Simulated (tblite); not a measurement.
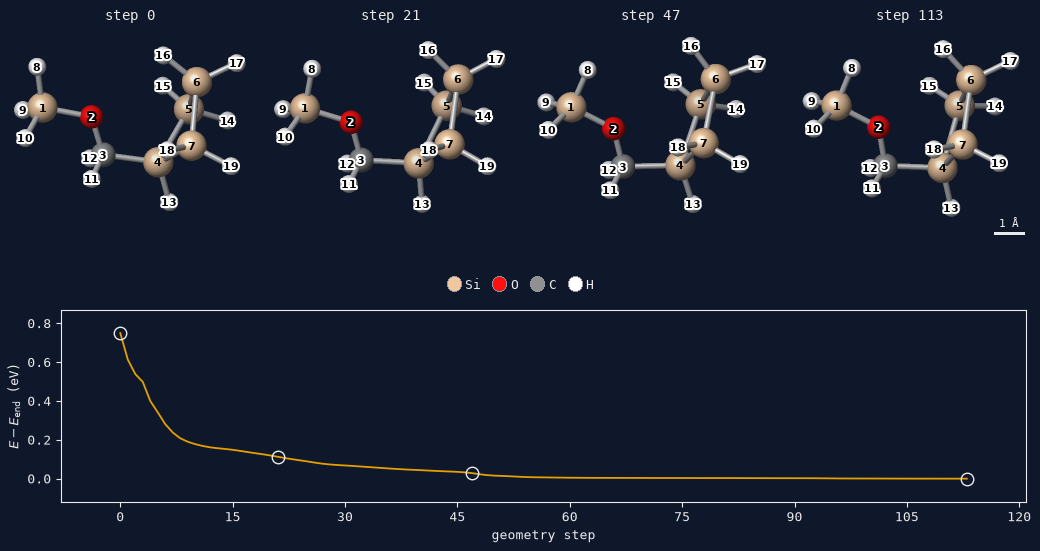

Frames of a relaxation of CH12OSi5, marked on the history of the run. The picture is a ball-and-stick view, seen at a tilt.

The calculation used GFN2-xTB geometry optimisation, gas phase (tblite). 

Question: Describe the path.

Answer: The energy falls by 0.750 eV in 113 geometry steps. The largest move after the best rigid fit is that of H8, 1.16 Å. By element the largest moves are H 1.16 Å, Si 0.47 Å, O 0.45 Å, C 0.40 Å. Near-neighbour distances that change, for instance: Si4–Si7 2.273 → 2.365 Å, Si4–Si5 2.280 → 2.364 Å, Si5–Si6 2.296 → 2.359 Å, Si1–O2 1.675 → 1.620 Å. Among the angles between lasting bonds that change: O2–C3–Si4 114.7° → 102.1°, Si5–Si4–H13 113.9° → 126.1°, Si7–Si4–H13 115.1° → 126.1°. The run took 1.4 s on 1 thread of Arm Neoverse V1, with other jobs on the host. From step 0 to 21: H8 moves most (0.50 Å), energy −0.637 eV. From step 21 to 47: H8 moves most (0.53 Å), energy −0.085 eV. From step 47 to 113: H16 moves most (0.28 Å), energy −0.028 eV.
